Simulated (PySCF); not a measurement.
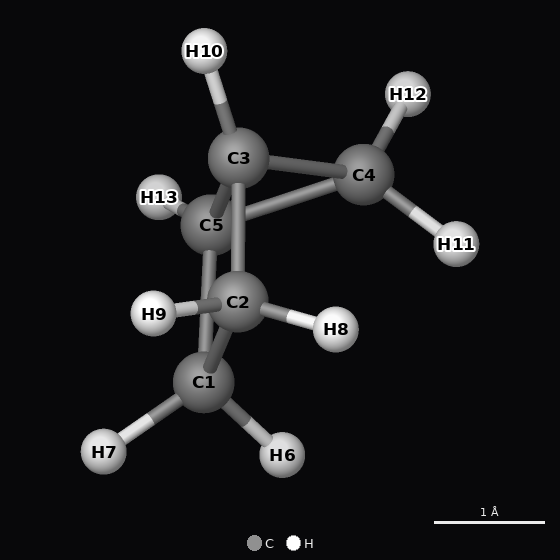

The view is orthographic, and the bar gives the scale. Geometry: a distorted geometry made from a computed GFN2-xTB structure, not a minimum.

Write Cartesian coordinates in Å in the frame of the picture: x to the right, y up, z towards the viewer, origin at the mean of the atomic positions.

```xyz
13
C5H8
C   -0.50  -1.12  -0.19
C   -0.19  -0.38   1.06
C   -0.18   0.93   0.49
C    0.96   0.78  -0.64
C   -0.43   0.32  -0.77
H    0.22  -1.78  -0.65
H   -1.41  -1.75   0.01
H    0.71  -0.64   1.53
H   -0.96  -0.49   1.85
H   -0.49   1.91   0.89
H    1.81   0.14  -0.43
H    1.37   1.51  -1.50
H   -0.91   0.57  -1.66
```

Cost: the PBE0/pcSseg-1 NMR shielding run behind this (13 atoms in its input) took 9 s of wall time on one thread (processor not recorded).
